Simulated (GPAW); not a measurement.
**Property calculation, with input and output: CH4ClOSi**

- system: CH4ClOSi, multiplicity 2, SMILES C[SiH]([O])Cl
- method: PBE/real-space grid, UKS, scalar-relativistic datasets (GPAW 26.7.0)

The geometry comes from this level: GFN2-xTB.

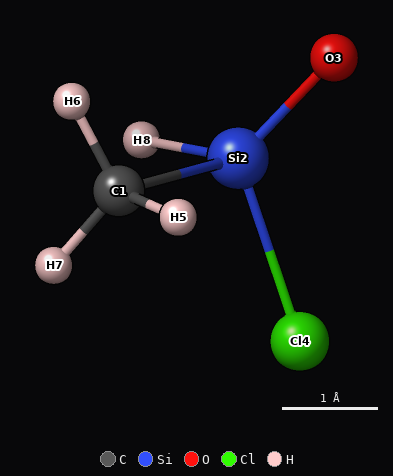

Fig. 1: The structure (ball-and-stick view, seen at a tilt; atoms are numbered from 1 in the order of the input).

Input (run_sp.py)
```python
import numpy as np
from ase.io import read
from ase.units import Debye
from gpaw import GPAW

system = read('run.xyz')
system.center(vacuum=4.5)
system.set_initial_magnetic_moments([0.25, 0.25, 0.25, 0.25, 0.0, 0.0, 0.0, 0.0])

calc = GPAW(mode='fd',
            xc='PBE',
            h=0.2,
            maxiter=100,
            symmetry='off',
            occupations={'name': 'fermi-dirac', 'width': 0.02, 'fixmagmom': True},
            txt='-')
system.calc = calc

energy = system.get_potential_energy()
print(f'Energy: {energy:.5f} eV')
forces = system.get_forces()
print('Forces (eV/Ang)')
for symbol, f in zip(system.symbols, forces):
    print(f'{symbol:2} {f[0]:9.4f} {f[1]:9.4f} {f[2]:9.4f}')
dipole = system.get_dipole_moment() / Debye
print(f'Dipole = {np.linalg.norm(dipole):.3f} D')
```

File run.xyz
```
8

C     -0.275820     0.976080     0.028490
Si     0.450930    -0.889860    -0.093610
O      1.861510    -0.912950     0.471140
Cl    -1.041220    -1.854960     0.934670
H     -0.206220     1.245660     1.070850
H      0.380880     1.575690    -0.580930
H     -1.294070     0.981570    -0.327360
H      0.124020    -1.121230    -1.503250
```

Hardware: 1 thread of Intel Xeon @ 2.70GHz, 189 GiB of memory available, shared host.

Launch command:
```bash
python3 run_sp.py
```

Log
```
__  _  _
 | _ |_)|_||  |
 |__||  | ||/\| - 26.7.0

units:  Angstrom and eV
cores:  1
OpenMP: False

Versions:
  Python: 3.12.14
  ASE:    3.29.0
  Numpy:  2.5.5
  Scipy:  1.18.1
  Libxc:  7.0.0

Input parameters:
  mode=FD(),
  h=0.2,
  maxiter=100,
  occupations=Occupations(name='fermi-dirac', width=0.02, fixmagmom=True),
  symmetry=Symmetry(point_group=False, time_reversal=False),
  xc=XC(name='PBE')

Diagonalizing LCAO Hamiltonian
Converting LCAO to fd mode
         .-----------------------------.
        /|                             |
       / |                             |
      /  |                             |
     /   |                             |
    /    |                             |
   /     |                             |
  /      |                             |
 *       |                             |
 |       |          H                  |
 |       |       H C H                 |
 |       |      Cl  Si O               |
 |       |                             |
 |       |         H                   |
 |       .-----------------------------.
 |      /                             /
 |     /                             /
 |    /                             /
 |   /                             /
 |  /                             /
 | /                             /
 |/                             /
 *-----------------------------*

Atoms  # Å, Bohr magnetons
|   | symbol |        x |        y |        z |    initial magnetic moments |
|---|--------|----------|----------|----------|-----------------------------|
| 0 |      C | 5.518250 | 7.331040 | 6.031740 | ( 0.0000,  0.0000,  0.2500) |
| 1 |     Si | 6.245000 | 5.465100 | 5.909640 | ( 0.0000,  0.0000,  0.2500) |
| 2 |      O | 7.655580 | 5.442010 | 6.474390 | ( 0.0000,  0.0000,  0.2500) |
| 3 |     Cl | 4.752850 | 4.500000 | 6.937920 | ( 0.0000,  0.0000,  0.2500) |
| 4 |      H | 5.587850 | 7.600620 | 7.074100 | ( 0.0000,  0.0000,  0.0000) |
| 5 |      H | 6.174950 | 7.930650 | 5.422320 | ( 0.0000,  0.0000,  0.0000) |
| 6 |      H | 4.500000 | 7.336530 | 5.675890 | ( 0.0000,  0.0000,  0.0000) |
| 7 |      H | 5.918090 | 5.233730 | 4.500000 | ( 0.0000,  0.0000,  0.0000) |

Unit cell  # Å
| periodic |         x |         y |         z |   lengths |    angles |
|----------|-----------|-----------|-----------|-----------|-----------|
|       no | 12.155580 |  0.000000 |  0.000000 | 12.155580 | 90.000000 |
|       no |  0.000000 | 12.430650 |  0.000000 | 12.430650 | 90.000000 |
|       no |  0.000000 |  0.000000 | 11.574100 | 11.574100 | 90.000000 |

Number of symmetries: 1
Symmetry operations  # r_c * U_cc + t_c -> r_c
|   | kind |            matrix            |
|---|------|------------------------------|
| 0 |  E   |  1, 0, 0,  0, 1, 0,  0, 0, 1 |

BZ-sampling:
  Number of BZ points: 1
  Number of IBZ points: 1

  Monkhorst-Pack size: [1, 1, 1]
  Monkhorst-Pack shift: [0, 0, 0]

K-points  # in reciprocal-cell coordinates
|   |                                coordinates |     weight |
|---|--------------------------------------------|------------|
| 0 | (  0.00000000,   0.00000000,   0.00000000) | 1.00000000 |

Uniform wave function grid shape: (np.int64(59), np.int64(63), np.int64(55))
Spin-components: 2 (collinear spins)
Bands:           20
Projectors:      32
Spin-degeneracy: 1
Datatype:        float64

  Storage: CPU
  Wave functions: 65_419_200 bytes (65_419_200 per core)

Parallelization:
  kpt:    1
  domain: 1
  band:   1

Density:
  Valence electrons: 25.0
  Components: 2
  Grid points: [60 64 56]
  Charge: 0.0  # |e|

Potential:
  Grid points: [60 64 56]

species:
  C:
    name:    Carbon
    Z:       6.0
    valence: 4
    core:    2
    charge:  0.0  # [|e|]
    file:    C.PBE.gz
    compensation charges:
      type: gauss
      rc: 0.20  # [Å]
      lmax: 2
    cutoffs:
      filter: 1.14  # [Å]
      core: 1.14  # [Å]
    projectors
    | kind |    occ | energy [eV] | rcut [Å] |
    |------|--------|-------------|----------|
    |   2s |  2.000 |     -13.751 |    0.635 |
    |   2p |  2.000 |      -5.284 |    0.635 |
    |    s |        |      13.461 |    0.635 |
    |    p |        |      21.927 |    0.635 |
    |    d |        |       0.000 |    0.635 |

    Using partial waves for C as LCAO basis

  Si:
    name:    Silicon
    Z:       14.0
    valence: 4
    core:    10
    charge:  0.0  # [|e|]
    file:    Si.PBE.gz
    compensation charges:
      type: gauss
      rc: 0.33  # [Å]
      lmax: 2
    cutoffs:
      filter: 1.86  # [Å]
      core: 2.06  # [Å]
    projectors
    | kind |    occ | energy [eV] | rcut [Å] |
    |------|--------|-------------|----------|
    |   3s |  2.000 |     -10.812 |    1.058 |
    |   3p |  2.000 |      -4.081 |    1.058 |
    |    s |        |      16.399 |    1.058 |
    |    p |        |      23.130 |    1.058 |
    |    d |        |       0.000 |    1.058 |

    Using partial waves for Si as LCAO basis

  O:
    name:    Oxygen
    Z:       8.0
    valence: 6
    core:    2
    charge:  0.0  # [|e|]
    file:    O.PBE.gz
    compensation charges:
      type: gauss
      rc: 0.21  # [Å]
      lmax: 2
    cutoffs:
      filter: 1.17  # [Å]
      core: 0.83  # [Å]
    projectors
    | kind |    occ | energy [eV] | rcut [Å] |
    |------|--------|-------------|----------|
    |   2s |  2.000 |     -23.961 |    0.688 |
    |   2p |  4.000 |      -9.029 |    0.598 |
    |    s |        |       3.251 |    0.688 |
    |    p |        |      18.182 |    0.598 |
    |    d |        |       0.000 |    0.619 |

    Using partial waves for O as LCAO basis

  Cl:
    name:    Chlorine
    Z:       17.0
    valence: 7
    core:    10
    charge:  0.0  # [|e|]
    file:    Cl.PBE.gz
    compensation charges:
      type: gauss
      rc: 0.25  # [Å]
      lmax: 2
    cutoffs:
      filter: 1.40  # [Å]
      core: 1.49  # [Å]
    projectors
    | kind |    occ | energy [eV] | rcut [Å] |
    |------|--------|-------------|----------|
    |   3s |  2.000 |     -20.689 |    0.794 |
    |   3p |  5.000 |      -8.594 |    0.794 |
    |    s |        |       6.523 |    0.794 |
    |    p |        |      18.617 |    0.794 |
    |    d |        |       0.000 |    0.794 |

    Using partial waves for Cl as LCAO basis

  H:
    name:    Hydrogen
    Z:       1.0
    valence: 1
    core:    0
    charge:  0.0  # [|e|]
    file:    H.PBE.gz
    compensation charges:
      type: gauss
      rc: 0.15  # [Å]
      lmax: 2
    cutoffs:
      filter: 0.85  # [Å]
      core: 0.53  # [Å]
    projectors
    | kind |    occ | energy [eV] | rcut [Å] |
    |------|--------|-------------|----------|
    |   1s |  1.000 |      -6.494 |    0.476 |
    |    s |        |      20.717 |    0.476 |
    |    p |        |       0.000 |    0.476 |

    Using partial waves for H as LCAO basis

Reference energy: -23559.734712  # eV

eigensolver:
  PPCG
  Converge bands: occupied
  niter=2

density mixing:
  MSR1-Mixer
  Pratt-step length: 0.05
  Maximum mixing coefficient: 0.75
  Old densities: 10
  SVD Regularization: 0.005
  Good broyden scale: 1.0
  Trust region scale: 1.0
  Backstep threshold: 4.0
  History deletion threshold: 6.0
  Fourier metric: weight=20.0, sigma=0.015

occupation numbers:
  Fixed magnetic moment: 1.000
  Fermi-Dirac:
    width: 0.0200  # eV

FastPoissonSolver using
    Stencil: 6*3+1=19 point O(h^6) finite-difference Laplacian
    FFT axes: []
    FST axes: [np.int64(2), np.int64(0), np.int64(1)]

xc functional:
  name: PBE with 2 nearest neighbor stencil
interpolation: tri-quintic # 5. degree polynomial

Initialization done in: 4.870 s

convergence criteria:
- Maximum [total energy] change in last 3 cyles: 0.0005 eV / valence electron
- Maximum integral of absolute [dens]ity change: 0.0001 electrons / valence electron
- Maximum integral of absolute [eigenst]ate change: 4e-08 eV^2 / valence electron
maximum number of iterations: 100

SCF iterations
|iter     |     time |      energy | eigst |  dens |  magmom |
|---------|----------|-------------|-------|-------|---------|
|iter:   1| 00:00:09 |  -42.620112 | +1.08 |       |  +0.9969|
|iter:   2| 00:00:15 |  -40.956126 | -0.01 | -0.55 |  +0.9971|
|iter:   3| 00:00:20 |  -38.744976 | +0.22 | -0.60 |  +0.9984|
|iter:   4| 00:00:25 |  -38.236345 | +0.47 | -0.81 |  +0.9989|
|iter:   5| 00:00:31 |  -37.688999 | -0.35 | -0.97 |  +0.9992|
|iter:   6| 00:00:36 |  -37.714992 | -0.89 | -1.26 |  +0.9998|
|iter:   7| 00:00:42 |  -37.716364 | -1.75 | -1.77 |  +0.9999|
|iter:   8| 00:00:48 |  -37.719090c| -2.47 | -2.21 |  +1.0000|
|iter:   9| 00:00:54 |  -37.719668c| -2.80 | -2.54 |  +1.0000|
|iter:  10| 00:01:00 |  -37.719714c| -3.58 | -3.03 |  +1.0000|
|iter:  11| 00:01:06 |  -37.719719c| -4.49 | -3.50 |  +1.0000|
|iter:  12| 00:01:11 |  -37.719722c| -4.82 | -3.78 |  +1.0000|
|iter:  13| 00:01:18 |  -37.719723c| -5.76 | -4.35c|  +1.0000|
|iter:  14| 00:01:23 |  -37.719723c| -6.40 | -4.70c|  +1.0000|
|iter:  15| 00:01:28 |  -37.719723c| -6.96 | -4.95c|  +1.0000|
|iter:  16| 00:01:33 |  -37.719723c| -7.53c| -5.39c|  +1.0000|

Converged in 16 steps
SCF loop duration: 88.208 s (5.513 s/step)
Energy contributions relative to reference atoms: (reference = -23559.734712)

Energy contributions:
  Kinetic:          50.343584
  Coulomb:         -52.296913
  Zero:              0.956996
  External:          0.000000
  Xc:              -36.723390
  Entropy:          -0.000000
  Spinorbit:         0.000000
  ----------------------------
  Free energy:     -37.719723
  Extrapolated:    -37.719723

dipole moment: (-0.391744, 0.415147, -0.311730)  # |e|*Ang

Total magnetic moment: (0.000000, 0.000000, 1.000000)

Local magnetic moments
|        x |        y |         z |
|----------|----------|-----------|
| 0.000000 | 0.000000 |  0.123559 |  # C    0
| 0.000000 | 0.000000 |  0.020114 |  # Si   1
| 0.000000 | 0.000000 |  0.277990 |  # O    2
| 0.000000 | 0.000000 |  0.022021 |  # Cl   3
| 0.000000 | 0.000000 | -0.000193 |  # H    4
| 0.000000 | 0.000000 | -0.000228 |  # H    5
| 0.000000 | 0.000000 |  0.002617 |  # H    6
| 0.000000 | 0.000000 |  0.035809 |  # H    7

Fermi levels: -4.718, -6.995
Eigenvalues  # (at kpt = [0.000, 0.000, 0.000])
| band index |      eig [eV] | occ [0-1] |      eig [eV] | occ [0-1] |
|------------|---------------|-----------|---------------|-----------|
|          0 |       -24.225 |     1.000 |       -23.546 |     1.000 |
|        ... |               |           |               |           |
|          5 |       -11.205 |     1.000 |       -11.058 |     1.000 |
|          6 |        -9.901 |     1.000 |        -9.774 |     1.000 |
|          7 |        -9.768 |     1.000 |        -9.205 |     1.000 |
|          8 |        -9.356 |     1.000 |        -9.077 |     1.000 |
|          9 |        -8.387 |     1.000 |        -8.025 |     1.000 |
|         10 |        -8.132 |     1.000 |        -7.801 |     1.000 |
|         11 |        -7.680 |     1.000 |        -7.424 |     1.000 |
|         12 |        -7.553 |     1.000 |        -6.569 |     0.000 |
|         13 |        -0.728 |     0.000 |        -0.653 |     0.000 |
|         14 |        -0.534 |     0.000 |        -0.459 |     0.000 |
|         15 |        -0.015 |     0.000 |         0.034 |     0.000 |
|         16 |         0.092 |     0.000 |         0.185 |     0.000 |
|         17 |         0.701 |     0.000 |         0.759 |     0.000 |
|         18 |         0.832 |     0.000 |         0.895 |     0.000 |
|         19 |         1.169 |     0.000 |         1.286 |     0.000 |

Gap: 5.841 eV
Transition (v -> c):
  (s=1, k=0, n=12, [0.00, 0.00, 0.00]) -> (s=0, k=0, n=13, [0.00, 0.00, 0.00])
No difference between direct/indirect transitions
vacuum-level: 0.000  # V
Energy: -37.71972 eV

Forces  # eV/Ang
|        x |        y |        z |
|----------|----------|----------|
|  0.62920 | -0.18122 |  0.14939 |  # C    0
| -3.73991 |  0.74187 | -0.73646 |  # Si   1
|  3.37112 |  0.11867 |  0.96086 |  # O    2
| -0.35005 | -0.46346 |  0.26322 |  # Cl   3
|  0.02797 |  0.12684 |  0.53696 |  # H    4
|  0.36492 |  0.32587 | -0.32465 |  # H    5
| -0.43877 | -0.30640 | -0.21820 |  # H    6
|  0.21048 | -0.31757 | -0.72657 |  # H    7

Force computation time: 0.154  # s
Forces (eV/Ang)
C     0.6292   -0.1812    0.1494
Si   -3.7399    0.7419   -0.7365
O     3.3711    0.1187    0.9609
Cl   -0.3501   -0.4635    0.2632
H     0.0280    0.1268    0.5370
H     0.3649    0.3259   -0.3246
H    -0.4388   -0.3064   -0.2182
H     0.2105   -0.3176   -0.7266
Dipole = 3.124 D
```

Key numbers

```tsv
quantity	value
outcome	converged
energy relative to the program's reference atoms	−37.7197 eV
largest force	3.883 eV/Å
dipole moment	3.12 D
wall time	94 s
peak memory	0.8 GiB
```
